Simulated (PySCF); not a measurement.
# C16H22Al2 ((Me2Al-mu-Ph)2): what the fields show

Input file:

```
{"job": {"kind": "nmr", "xc": "PBE0", "basis": {"default": "pcSseg-1", "Al": "pcSseg-2"}}, "charge": 0, "multiplicity": 1}
Al     0.577315     1.063209    -0.584152
C      1.947355     0.809915    -1.971040
C     -0.009593     2.844922     0.005596
C     -1.173046    -0.020248    -1.199007
C     -2.364756     0.738556    -1.156702
C     -3.310517     0.685901    -2.177371
C     -3.089805    -0.135331    -3.282307
C     -1.925781    -0.900236    -3.362596
C     -0.987931    -0.839663    -2.336212
Al    -0.664173    -0.951832     0.665817
C     -1.986897    -0.365671     1.997356
C     -0.299579    -2.847393     0.296097
C      1.205663    -0.020592     1.159864
C      2.342761    -0.837849     0.964286
C      3.375847    -0.899977     1.894582
C      3.302677    -0.138819     3.061577
C      2.198573     0.680723     3.292267
C      1.171247     0.735172     2.353782
H      2.901299     1.273539    -1.667738
H      2.156945    -0.248989    -2.194492
H      1.635090     1.285360    -2.916296
H     -0.424403     3.420652    -0.839082
H     -0.785585     2.813100     0.788577
H      0.837805     3.422729     0.411940
H     -2.555585     1.387531    -0.297739
H     -4.221609     1.285507    -2.112087
H     -3.829477    -0.180413    -4.085976
H     -1.751619    -1.545018    -4.227330
H     -0.083129    -1.448559    -2.418434
H     -1.736616    -0.757457     2.997881
H     -2.992924    -0.739483     1.741842
H     -2.061036     0.730887     2.087338
H      0.028219    -3.368857     1.211307
H     -1.207917    -3.356908    -0.067606
H      0.484802    -3.000711    -0.463286
H      2.419733    -1.443199     0.056666
H      4.240261    -1.542935     1.712281
H      4.111482    -0.185370     3.795535
H      2.139041     1.277783     4.205429
H      0.313361     1.383246     2.552342
```

Run with:

```sh
OMP_NUM_THREADS=2 python probes_run.py task.json out
```

Geometry: PBE0-D3(BJ)/def2-SVP.

The calculation used PBE0/pcSseg-1 Al:pcSseg-2, SCF density, gas phase, non-relativistic (PySCF 2.14.0).

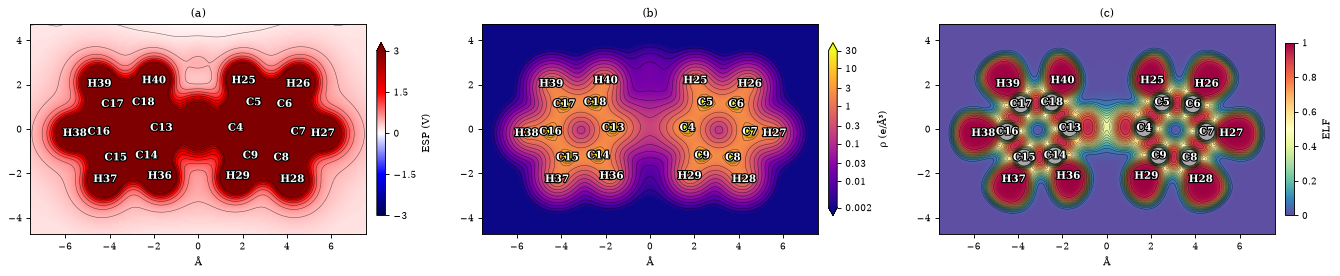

Figure 1. (a) electrostatic potential; (b) electron density; (c) electron localisation function on the plane of atoms C6, C7 and C8. Grey discs cover the atomic cores in the ELF map.

Describe what can be read from this map.

The section cuts through C and H sites.
C–C (1.39 Å): the density is about 2.1 e/Å³ at the midpoint; the ELF peaks at about 0.95 between the atoms (a covalent bond).
C–H (1.09 Å): the density is about 2 e/Å³ at the midpoint; the ELF climbs to about 1 towards the hydrogen, as it does in any bond to H: an ordinary covalent bond to hydrogen.
The potential has no marked negative region in this plane.

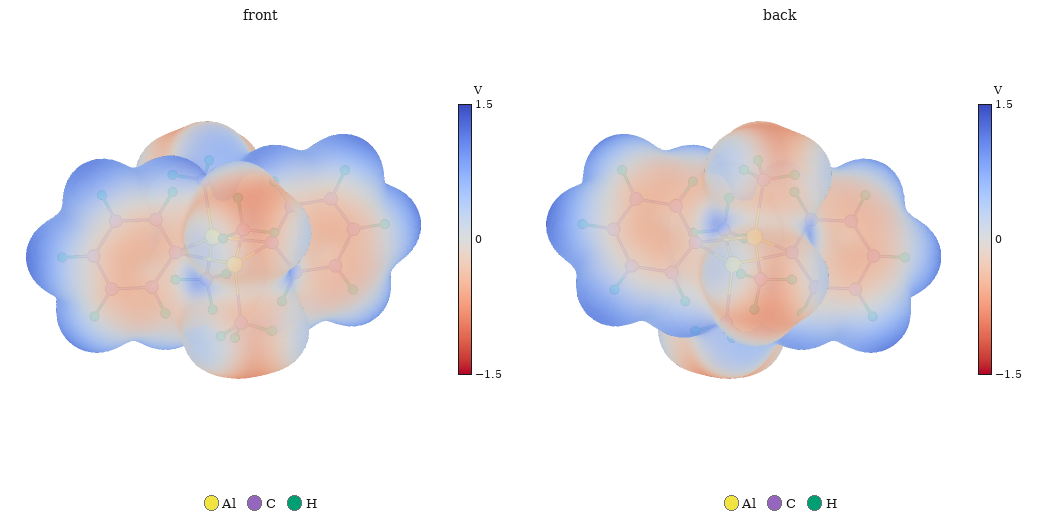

Figure 2. The molecular electrostatic potential painted on the density surface at 0.002 e/bohr³, seen from the front and from behind; the colour scale runs from red (negative) to blue (positive).

Where is the surface potential most negative and most positive?

The most negative region (about −0.7 V, or −16 kcal/mol for a unit charge) lies over C2, C3, C11 and C12, the most positive (about +1.0 V, or +23 kcal/mol for a unit charge) over H27, H28, H37 and H38.

The PBE0/pcSseg-1 Al:pcSseg-2 NMR shielding run behind this (40 atoms in its input) took 3 min on 2 threads of Intel Xeon 6975P-C, with a peak memory of 4.8 GiB. The host was shared with other jobs, which can slow a run.
